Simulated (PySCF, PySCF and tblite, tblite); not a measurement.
# C₆H₇NS: a path driven as rotation about a bond, and NMR exchange

Aim: the barrier and rate of rotation about a bond in C₆H₇NS (`C#CC(=S)N(C)C=C`), and what it does to NMR lines.

Programs: PySCF 2.14.0 with density-fitted response routines of our own, and tblite 0.8.0. All values are computed, except where a source is named. Atoms count from 0 throughout.

## Step 1: The starting structure

15 atoms, charge 0, multiplicity 1; geometry from: force field or distance geometry start.

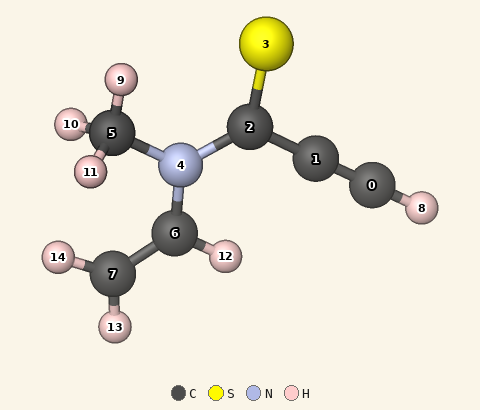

The starting geometry (carbon dark grey, sulfur yellow, nitrogen light blue, hydrogen pink), atoms numbered.

## Step 2: GFN2-xTB relaxation, start minimum

Job settings and geometry (Å):

```
{"job": {"xc": "GFN2-xTB", "basis": "xTB", "kind": "relax"}, "charge": 0, "multiplicity": 1}
C      2.993400    -1.397300     0.276700
C      2.219500    -0.466600     0.142900
C      1.321800     0.648000     0.004300
S      2.129000     2.114600    -0.186500
N     -0.085100     0.438500     0.022900
C     -1.023300     1.566600    -0.139600
C     -0.622500    -0.835800     0.170600
C     -1.918100    -1.147000     0.207000
H      3.672500    -2.207900     0.388400
H     -0.527500     2.530100    -0.251500
H     -1.638500     1.399900    -1.028100
H     -1.655100     1.626300     0.756200
H      0.078000    -1.657000     0.295500
H     -2.223700    -2.187500     0.329700
H     -2.724800    -0.417000     0.104700
```

Started as:

```console
$ OMP_NUM_THREADS=1 python ens_run.py task.json out
```

This one command runs the whole study; its stages follow in the order run.

The program printed:

```text
step      E/eV     max force
  0    -611.64235    1.966
  1    -611.72796    1.870
  2    -611.74986    2.590
  3    -611.82668    0.826
  4    -611.86264    0.692
  5    -611.88660    0.527
  6    -611.90064    0.452
  7    -611.90978    0.190
  8    -611.91411    0.161
  9    -611.91614    0.097
 10    -611.91798    0.106
 11    -611.91981    0.121
 12    -611.92145    0.107
 13    -611.92270    0.096
 14    -611.92354    0.098
 15    -611.92412    0.069
 16    -611.92453    0.049
 17    -611.92473    0.030
 18    -611.92480    0.024
 19    -611.92485    0.022
 20    -611.92491    0.023
 21    -611.92498    0.027
 22    -611.92505    0.019
 23    -611.92509    0.018
 24    -611.92513    0.022
 25    -611.92518    0.026
 26    -611.92521    0.023
 27    -611.92524    0.018
 28    -611.92527    0.021
 29    -611.92531    0.028
 30    -611.92537    0.032
 31    -611.92542    0.021
 32    -611.92545    0.013
 33    -611.92546    0.013
 34    -611.92547    0.013
 35    -611.92549    0.014
 36    -611.92550    0.011
 37    -611.92551    0.006
 38    -611.92551    0.006
 39    -611.92552    0.007
 40    -611.92553    0.009
 41    -611.92553    0.009
 42    -611.92554    0.008
 43    -611.92554    0.007
 44    -611.92555    0.007
 45    -611.92555    0.005
 46    -611.92555    0.004
 47    -611.92556    0.004
 48    -611.92556    0.005
 49    -611.92556    0.004
 50    -611.92556    0.003
```

Gain 0.283 eV; displacement 0.08 Å root mean square.

## Step 3: Relaxed scan, rotation

Job settings and geometry (Å):

```
{"job": {"xc": "GFN2-xTB", "basis": "xTB", "coordinate": [["t", [7, 6, 4, 2], 0.25], ["t", [7, 6, 4, 5], 0.25], ["t", [12, 6, 4, 2], 0.25], ["t", [12, 6, 4, 5], 0.25]], "kind": "drive"}, "charge": 0, "multiplicity": 1}
C      2.961196    -1.350442     0.270341
C      2.113112    -0.504815     0.154719
C      1.258624     0.609365     0.004557
S      1.990267     2.082565    -0.179938
N     -0.082516     0.418597     0.018798
C     -0.976867     1.539986    -0.132553
C     -0.621958    -0.846753     0.177350
C     -1.918108    -1.136427     0.203054
H      3.681848    -2.106157     0.373374
H     -0.384734     2.447362    -0.241847
H     -1.598941     1.406662    -1.018980
H     -1.616255     1.630687     0.746865
H      0.121283    -1.624706     0.284797
H     -2.234700    -2.154711     0.331847
H     -2.696666    -0.403225     0.100808
```

The program printed:

```text
point  coordinate     E/eV
  0    -75.200     -611.90690
  1    -60.500     -611.85608
  2    -45.700     -611.77859
  3    -30.600     -611.69269
  4    -15.300     -611.62933
  5      0.100     -611.61018
  6     15.500     -611.64415
  7     30.700     -611.70891
  8     45.400     -611.76475
  9     60.100     -611.78915
 10     74.900     -611.78003
 11     90.000     -611.76739
```

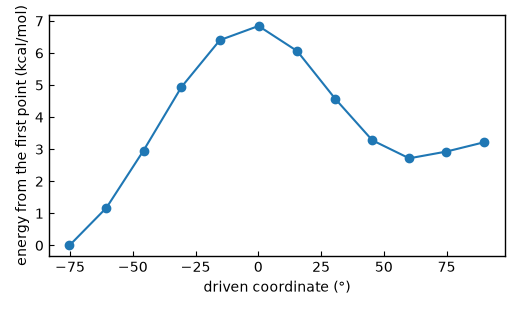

Energy along the scan.

## Step 4: Nudged elastic band, leg 1

The job, as its differences from that of step 3:

```diff
@@ -1,2 +1,2 @@
-{"job": {"xc": "GFN2-xTB", "basis": "xTB", "coordinate": [["t", [7, 6, 4, 2], 0.25], ["t", [7, 6, 4, 5], 0.25], ["t", [12, 6, 4, 2], 0.25], ["t", [12, 6, 4, 5], 0.25]], "kind": "drive"}, "charge": 0, "multiplicity": 1}
+{"job": {"xc": "GFN2-xTB", "basis": "xTB", "kind": "neb"}, "charge": 0, "multiplicity": 1}
 C      2.961196    -1.350442     0.270341
```

The program printed:

```text
image   E - E0 / eV
  0       0.0000
  1       0.0601
  2       0.1834
  3       0.3016
  4       0.2821
  5       0.1653
  6       0.1319
```

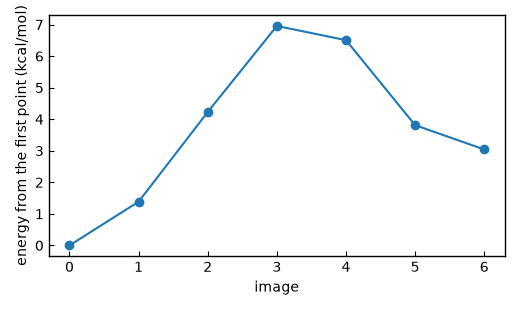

Energy along the band.

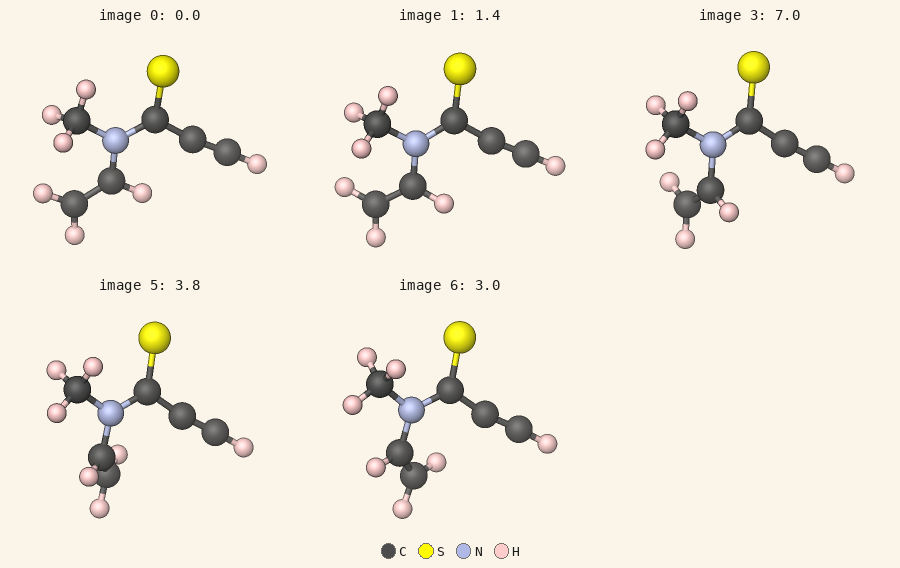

Images along the band, with energies in kcal/mol.

## Step 5: Saddle search, leg 1

Job settings and geometry (Å):

```
{"job": {"xc": "GFN2-xTB", "basis": "xTB", "kind": "saddle"}, "charge": 0, "multiplicity": 1}
C      2.663215    -1.516202    -0.084172
C      1.916010    -0.576338    -0.147381
C      1.148830     0.602993    -0.275417
S      1.846654     1.956884    -0.917514
N     -0.131514     0.553668     0.129859
C     -0.974479     1.720785     0.044929
C     -0.685642    -0.662180     0.603278
C     -1.482995    -1.412701    -0.132312
H      3.305001    -2.343862    -0.019831
H     -0.398051     2.598284     0.345035
H     -1.325704     1.883559    -0.977213
H     -1.829154     1.594058     0.706237
H     -0.409363    -0.933716     1.616496
H     -1.910390    -2.320605     0.253133
H     -1.732417    -1.144628    -1.145128
```

The program printed:

```text
step      E/eV     max force
  0    -611.62394   0.0399
  1    -611.61738   0.1242
  2    -611.62154   0.0350
  3    -611.61716   0.0623
  4    -611.61370   0.0954
  5    -611.61255   0.0531
  6    -611.61159   0.0715
  7    -611.61151   0.1789
  8    -611.61213   0.0290
  9    -611.61271   0.0530
 10    -611.61341   0.0599
 11    -611.61427   0.0362
 12    -611.61508   0.0921
 13    -611.61476   0.0154
 14    -611.61536   0.0298
 15    -611.61597   0.0372
 16    -611.61663   0.0225
 17    -611.61733   0.0579
 18    -611.61698   0.0102
 19    -611.61743   0.0193
 20    -611.61786   0.0233
 21    -611.61828   0.0140
 22    -611.61875   0.0362
 23    -611.61850   0.0071
 24    -611.61878   0.0117
 25    -611.61904   0.0148
 26    -611.61927   0.0087
 27    -611.61953   0.0224
 28    -611.61974   0.0279
 29    -611.61990   0.0288
 30    -611.62000   0.0162
 31    -611.62005   0.0077
 32    -611.62006   0.0032
lowest wavenumbers (cm-1): -129.1 65.4 89.4 115.8 137.2 214.8
```

Point group C1; 1 imaginary mode, 129i cm⁻¹, carried by C7, H14, H12, C6. Steps downhill from it reached both ends.

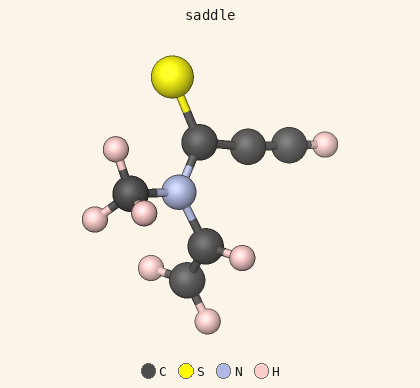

The saddle point.

## Step 6: Saddle search, other pyramid

Job settings and geometry (Å):

```
{"job": {"xc": "GFN2-xTB", "basis": "xTB", "kind": "saddle"}, "charge": 0, "multiplicity": 1}
C     -3.405325     1.650165     0.693529
C     -2.240197     1.609387     0.399950
C     -0.883380     1.700071     0.014272
S     -0.309971     3.156690    -0.518246
N     -0.146926     0.580325     0.111412
C      1.238417     0.525955    -0.276977
C     -0.734390    -0.630811     0.563133
C     -1.372179    -1.454124    -0.245367
H     -4.421313     1.669247     0.955283
H      1.534599     1.510014    -0.639405
H      1.860127     0.248930     0.576981
H      1.378644    -0.212513    -1.069924
H     -0.634756    -0.824757     1.626230
H     -1.823643    -2.359537     0.117975
H     -1.459287    -1.253752    -1.300200
```

The program printed:

```text
step      E/eV     max force
  0    -611.62021   0.1047
  1    -611.62035   0.1076
  2    -611.61911   0.1806
  3    -611.61992   0.0263
  4    -611.62020   0.0278
  5    -611.61995   0.0690
  6    -611.62005   0.0092
  7    -611.62006   0.0010
lowest wavenumbers (cm-1): -129.0 63.2 86.6 116.0 136.8 214.8
```

Point group C1; 1 imaginary mode, 129i cm⁻¹, carried by C7, H14, H12, C6. It was not shown to link both ends.

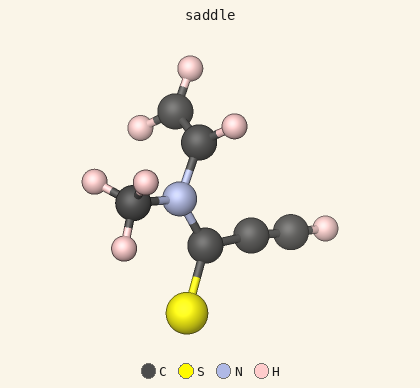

The saddle point.

## Step 7: Shieldings, start: BHandHLYP/pcSseg-1

Job settings and geometry (Å):

```
{"job": {"kind": "nmr", "xc": "BHandHLYP", "basis": "pcSseg-1", "pop": false}, "charge": 0, "multiplicity": 1}
C      2.961196    -1.350442     0.270341
C      2.113112    -0.504815     0.154719
C      1.258624     0.609365     0.004557
S      1.990267     2.082565    -0.179938
N     -0.082516     0.418597     0.018798
C     -0.976867     1.539986    -0.132553
C     -0.621958    -0.846753     0.177350
C     -1.918108    -1.136427     0.203054
H      3.681848    -2.106157     0.373374
H     -0.384734     2.447362    -0.241847
H     -1.598941     1.406662    -1.018980
H     -1.616255     1.630687     0.746865
H      0.121283    -1.624706     0.284797
H     -2.234700    -2.154711     0.331847
H     -2.696666    -0.403225     0.100808
```

The program printed:

```text
coarse grid: 13544 points
cycle   1  E = -685.3051637685  dE =  1.614e+00  |g| = 5.803e-01  |ddm| = 3.755e+00
cycle   2  E = -685.2009418615  dE =  1.042e-01  |g| = 9.054e-01  |ddm| = 1.892e+00
cycle   3  E = -685.4043943195  dE = -2.035e-01  |g| = 9.230e-02  |ddm| = 1.253e+00
cycle   4  E = -685.4058009612  dE = -1.407e-03  |g| = 6.583e-02  |ddm| = 1.512e-01
cycle   5  E = -685.4067896457  dE = -9.887e-04  |g| = 1.968e-02  |ddm| = 5.778e-02
cycle   6  E = -685.4068819638  dE = -9.232e-05  |g| = 3.919e-03  |ddm| = 2.244e-02
cycle   7  E = -685.4068871057  dE = -5.142e-06  |g| = 1.825e-03  |ddm| = 7.110e-03
final grid: 127592 points
cycle   8  E = -685.4495791446  dE = -1.926e-05  |g| = 3.747e-03  |ddm| = 2.475e-02
cycle   9  E = -685.4495782634  dE =  8.813e-07  |g| = 4.390e-03  |ddm| = 7.250e-03
cycle  10  E = -685.4495827564  dE = -4.493e-06  |g| = 5.562e-04  |ddm| = 4.353e-03
cycle  11  E = -685.4495828276  dE = -7.121e-08  |g| = 2.330e-04  |ddm| = 7.390e-04
cycle  12  E = -685.4495828407  dE = -1.307e-08  |g| = 8.829e-05  |ddm| = 3.118e-04
cycle  13  E = -685.4495828426  dE = -1.963e-09  |g| = 3.972e-05  |ddm| = 1.280e-04
cycle  14  E = -685.4495828431  dE = -4.366e-10  |g| = 1.536e-05  |ddm| = 6.483e-05
converged SCF energy = -685.4495828431

GIAO shielding tensors (ppm)
atom      isotropic    diamagn.    paramagn.     s11        s22        s33       span
  0 C       76.509     259.188    -182.679     17.896     45.890    165.741    147.845
  1 C      111.391     255.490    -144.098     -4.574     14.143    324.605    329.178
  2 C      -13.199     247.588    -260.787   -174.877     24.414    110.866    285.743
  3 S      -18.228    1054.434   -1072.662   -659.300     -3.109    607.724   1267.024
  4 N       73.040     332.290    -259.249    -69.413    100.028    188.506    257.920
  5 C      154.316     244.130     -89.814    130.837    155.260    176.853     46.016
  6 C       41.340     253.286    -211.946    -70.840     63.065    131.795    202.634
  7 C       86.349     255.068    -168.720     -4.018     91.861    171.203    175.221
  8 H       27.545      33.307      -5.762     23.898     24.509     34.227     10.328
  9 H       25.518      28.716      -3.198     18.182     27.530     30.841     12.659
 10 H       29.301      29.860      -0.559     25.155     26.988     35.761     10.606
 11 H       29.301      29.687      -0.385     25.152     27.003     35.749     10.597
 12 H       23.989      32.458      -8.469     19.384     21.989     30.592     11.208
 13 H       27.318      29.502      -2.184     25.066     26.332     30.555      5.490
 14 H       27.373      31.858      -4.485     24.555     25.329     32.237      7.682
```

Run time: 18 s. Hardware: 1 thread of AMD EPYC 7B13, shared host; peak memory 0.82 GiB.

This run: HOMO -7.34 eV, LUMO -1.20 eV; dipole 3.45 D.

## Step 8: Shieldings, saddle of leg 1: BHandHLYP/pcSseg-1

Job settings and geometry (Å):

```
{"job": {"kind": "nmr", "xc": "BHandHLYP", "basis": "pcSseg-1", "pop": false}, "charge": 0, "multiplicity": 1}
C      2.597781    -1.548561    -0.075710
C      1.880066    -0.585382    -0.126162
C      1.153329     0.622928    -0.224974
S      1.944581     1.979738    -0.741790
N     -0.146926     0.580325     0.111412
C     -0.994093     1.744213     0.085980
C     -0.734390    -0.630811     0.563133
C     -1.372179    -1.454124    -0.245367
H      3.210482    -2.399074    -0.027363
H     -0.398863     2.597920    -0.237030
H     -1.823299     1.593459    -0.608428
H     -1.398803     1.937415     1.082296
H     -0.634756    -0.824757     1.626230
H     -1.823643    -2.359537     0.117975
H     -1.459287    -1.253752    -1.300200
```

The program printed:

```text
coarse grid: 13544 points
cycle   1  E = -685.3009310682  dE =  1.568e+00  |g| = 5.560e-01  |ddm| = 3.719e+00
cycle   2  E = -685.2115227797  dE =  8.941e-02  |g| = 8.542e-01  |ddm| = 1.878e+00
cycle   3  E = -685.3950033014  dE = -1.835e-01  |g| = 9.571e-02  |ddm| = 1.218e+00
cycle   4  E = -685.3966568322  dE = -1.654e-03  |g| = 6.387e-02  |ddm| = 1.550e-01
cycle   5  E = -685.3975674954  dE = -9.107e-04  |g| = 2.048e-02  |ddm| = 5.810e-02
cycle   6  E = -685.3976677686  dE = -1.003e-04  |g| = 4.318e-03  |ddm| = 2.212e-02
cycle   7  E = -685.3976736241  dE = -5.856e-06  |g| = 2.094e-03  |ddm| = 7.264e-03
final grid: 127592 points
cycle   8  E = -685.4402012187  dE = -1.752e-05  |g| = 3.904e-03  |ddm| = 2.510e-02
cycle   9  E = -685.4401993544  dE =  1.864e-06  |g| = 5.043e-03  |ddm| = 7.923e-03
cycle  10  E = -685.4402051089  dE = -5.754e-06  |g| = 5.984e-04  |ddm| = 4.921e-03
cycle  11  E = -685.4402051917  dE = -8.284e-08  |g| = 2.621e-04  |ddm| = 8.090e-04
cycle  12  E = -685.4402052077  dE = -1.601e-08  |g| = 1.344e-04  |ddm| = 4.432e-04
cycle  13  E = -685.4402052125  dE = -4.724e-09  |g| = 4.181e-05  |ddm| = 1.388e-04
cycle  14  E = -685.4402052130  dE = -5.714e-10  |g| = 1.500e-05  |ddm| = 6.642e-05
converged SCF energy = -685.4402052130

GIAO shielding tensors (ppm)
atom      isotropic    diamagn.    paramagn.     s11        s22        s33       span
  0 C       80.666     260.176    -179.511     26.627     49.441    165.929    139.302
  1 C      108.948     255.056    -146.108     -7.194     14.408    319.631    326.825
  2 C      -12.601     248.775    -261.376   -174.577     21.230    115.543    290.120
  3 S       84.823    1055.003    -970.179   -446.263     60.532    640.202   1086.465
  4 N       90.902     332.727    -241.825    -54.643    162.933    164.416    219.058
  5 C      147.484     242.424     -94.941    121.976    142.446    178.029     56.053
  6 C       35.754     254.039    -218.285    -90.932     69.735    128.459    219.391
  7 C       55.491     254.108    -198.617    -68.853     72.942    162.384    231.237
  8 H       27.933      33.653      -5.720     24.678     24.746     34.375      9.697
  9 H       25.934      28.580      -2.646     19.726     28.297     29.778     10.052
 10 H       29.259      29.048       0.211     24.126     28.066     35.585     11.458
 11 H       29.165      28.385       0.780     24.514     27.317     35.664     11.150
 12 H       25.240      31.292      -6.052     23.723     25.000     26.995      3.273
 13 H       26.223      29.675      -3.452     23.191     26.120     29.356      6.165
 14 H       26.235      31.825      -5.590     21.481     26.018     31.207      9.726
```

Wall time 17 s (1 thread of AMD EPYC 7B13, shared host); peak memory 0.84 GiB.

In short: HOMO -7.11 eV, LUMO -0.77 eV; dipole 4.68 D.

## Step 9: Shieldings, end: BHandHLYP/pcSseg-1

Job settings and geometry (Å):

```
{"job": {"kind": "nmr", "xc": "BHandHLYP", "basis": "pcSseg-1", "pop": false}, "charge": 0, "multiplicity": 1}
C      2.476646    -1.566579    -0.394620
C      1.681901    -0.664443    -0.337739
C      0.951927     0.541473    -0.325438
S      1.727851     1.888875    -0.899136
N     -0.295339     0.599591     0.193049
C     -0.896228     1.907667     0.323112
C     -1.045768    -0.503972     0.583788
C     -0.956315    -1.739571     0.109572
H      3.123976    -2.391519    -0.431995
H     -0.208540     2.584124     0.835229
H     -1.100411     2.327752    -0.664755
H     -1.826051     1.834528     0.881159
H     -1.784839    -0.263699     1.338072
H     -1.589162    -2.512462     0.505172
H     -0.268584    -2.020928    -0.665881
```

The program printed:

```text
coarse grid: 13544 points
cycle   1  E = -685.2975713078  dE =  1.608e+00  |g| = 5.725e-01  |ddm| = 3.715e+00
cycle   2  E = -685.2069158046  dE =  9.066e-02  |g| = 8.692e-01  |ddm| = 1.739e+00
cycle   3  E = -685.3955888816  dE = -1.887e-01  |g| = 9.395e-02  |ddm| = 1.127e+00
cycle   4  E = -685.3970352536  dE = -1.446e-03  |g| = 6.591e-02  |ddm| = 1.624e-01
cycle   5  E = -685.3980149097  dE = -9.797e-04  |g| = 2.071e-02  |ddm| = 6.409e-02
cycle   6  E = -685.3981156990  dE = -1.008e-04  |g| = 3.897e-03  |ddm| = 2.125e-02
cycle   7  E = -685.3981207473  dE = -5.048e-06  |g| = 1.840e-03  |ddm| = 7.112e-03
final grid: 127592 points
cycle   8  E = -685.4405472129  dE = -1.844e-05  |g| = 3.531e-03  |ddm| = 2.637e-02
cycle   9  E = -685.4405465480  dE =  6.649e-07  |g| = 4.107e-03  |ddm| = 7.314e-03
cycle  10  E = -685.4405504421  dE = -3.894e-06  |g| = 5.699e-04  |ddm| = 3.993e-03
cycle  11  E = -685.4405505202  dE = -7.813e-08  |g| = 2.143e-04  |ddm| = 7.129e-04
cycle  12  E = -685.4405505331  dE = -1.283e-08  |g| = 8.571e-05  |ddm| = 2.955e-04
cycle  13  E = -685.4405505350  dE = -1.972e-09  |g| = 3.544e-05  |ddm| = 1.201e-04
cycle  14  E = -685.4405505354  dE = -3.613e-10  |g| = 1.665e-05  |ddm| = 6.294e-05
converged SCF energy = -685.4405505354

GIAO shielding tensors (ppm)
atom      isotropic    diamagn.    paramagn.     s11        s22        s33       span
  0 C       77.333     260.061    -182.728     12.366     46.661    172.972    160.606
  1 C      108.369     255.219    -146.850    -10.149     12.707    322.549    332.698
  2 C      -12.691     251.034    -263.725   -174.281     13.685    122.523    296.805
  3 S     -111.276    1055.252   -1166.529   -786.914   -118.303    571.388   1358.302
  4 N       79.204     332.929    -253.725    -76.195    130.691    183.116    259.311
  5 C      141.208     241.589    -100.382    124.110    129.784    169.729     45.619
  6 C       42.163     252.250    -210.087    -73.095     80.837    118.747    191.842
  7 C       73.191     255.351    -182.161    -39.418     90.029    168.961    208.379
  8 H       27.696      33.613      -5.918     23.643     24.677     34.767     11.124
  9 H       27.899      28.188      -0.289     23.332     26.933     33.433     10.100
 10 H       28.183      28.000       0.183     24.028     26.234     34.288     10.260
 11 H       29.046      29.086      -0.040     24.651     28.574     33.913      9.263
 12 H       25.620      31.313      -5.693     21.938     25.547     29.374      7.435
 13 H       26.708      29.368      -2.660     24.593     25.932     29.598      5.005
 14 H       25.786      32.446      -6.660     21.510     26.081     29.767      8.258
```

Wall time 18 s (1 thread of AMD EPYC 7B13, shared host); peak memory 0.84 GiB.

Key values: HOMO -7.23 eV, LUMO -1.14 eV; dipole 3.80 D.

[end of part 1 of 2]
